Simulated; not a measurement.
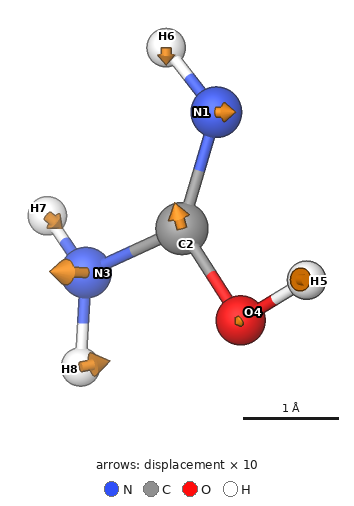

A relaxation of CH4N2O. The starting structure is drawn; orange arrows show the displacements, 10 times their true length. The two geometries are superimposed by the best rigid fit.

A ball-and-stick model, seen from a free direction.

It is one of the separated products of a reaction.

Theory: RKS PBE0-D4/def2-TZVP. Set-up: force threshold 0.005 eV/Å; at most 200 steps.

Q: Atoms of which element are displaced furthest, and by how much?

A: Nitrogen: up to 0.053 Å, against 0.035 Å for hydrogen.

Q: What did the optimiser do to the structure, and how much energy did it gain?

A: The atom that moves furthest after the best rigid fit is N3 (0.053 Å). By element the largest moves are N 0.053 Å, H 0.035 Å, C 0.030 Å, O 0.008 Å. Some distances before and after: C2–O4 1.323 → 1.346 Å, O4–H5 0.987 → 0.965 Å, N1–C2 1.286 → 1.268 Å, C2–N3 1.352 → 1.368 Å. Bond angles that change, for instance: C2–N1–H6 115.7° → 112.5°, N1–C2–N3 127.2° → 129.8°, C2–N3–H7 119.5° → 117.0°. The energy falls by 5.68 kJ/mol in 7 geometry steps. Largest force component: 2.4 eV/Å at the start, 0.0034 eV/Å at the end.

Time and hardware: the PBE0-D4/def2-TZVP relaxation behind this (8 atoms in its input) took 11 s on 4 threads (processor not recorded). The program was a development build.
